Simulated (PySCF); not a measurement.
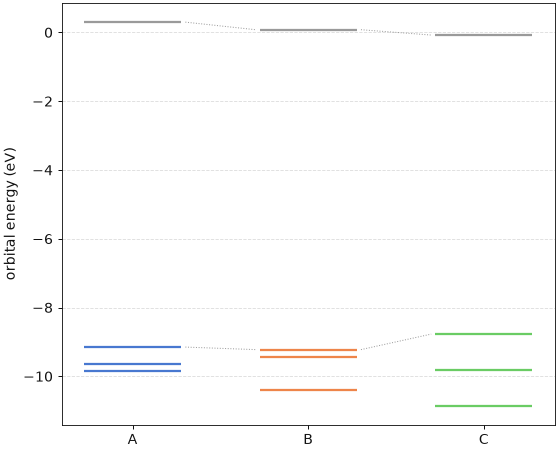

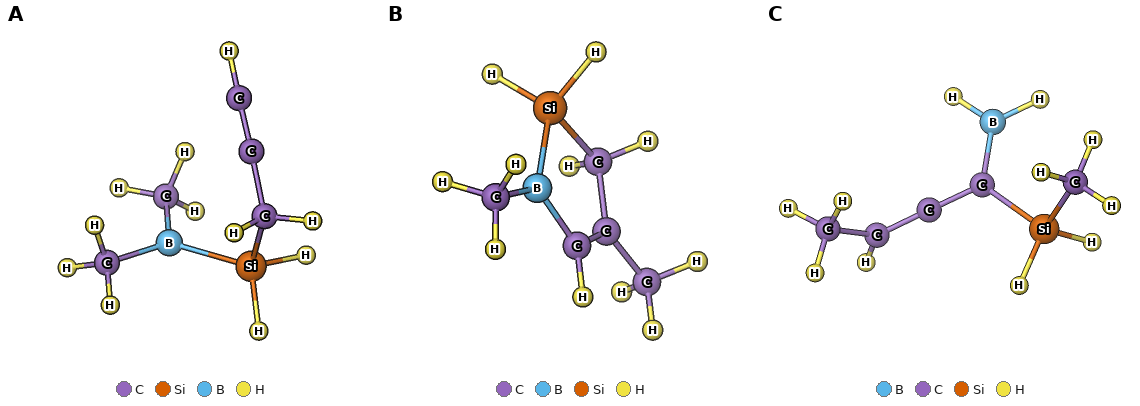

Related molecules: A is C₅H₁₁BSi, SMILES C#CC[SiH2]B(C)C; B is C₅H₁₁BSi, SMILES CB1C=C(C)C[SiH2]1; C is C₅H₁₁BSi, SMILES BC(=C=CC)[SiH2]C. Frontier orbital energies, ωB97X-D/def2-SVPD, PySCF, at a GFN2-xTB geometry (no frequency check); drawn are at most three filled levels and, in grey, the LUMO with any level within 0.03 eV of it; dotted lines join the HOMOs and the LUMOs.

### What does the change do to the frontier levels?

From A to B the HOMO falls by 0.07 eV and the LUMO falls by 0.22 eV, so the separation goes from 9.45 to 9.30 eV. From A to C the HOMO rises by 0.38 eV and the LUMO falls by 0.38 eV, so the separation goes from 9.45 to 8.70 eV.

Limits of at least one run: empty levels above zero depend strongly on the basis; one conformer of a flexible molecule; the tight-binding geometry is rougher than a DFT one and adds to the error.

Cost: 3 timed runs behind this (TDDFT wB97X-D/def2-SVPD; inputs of 18 atoms) took 39 to 44 s of wall time each, on one thread of Arm Neoverse V2. The hosts were shared, so the times are rough.
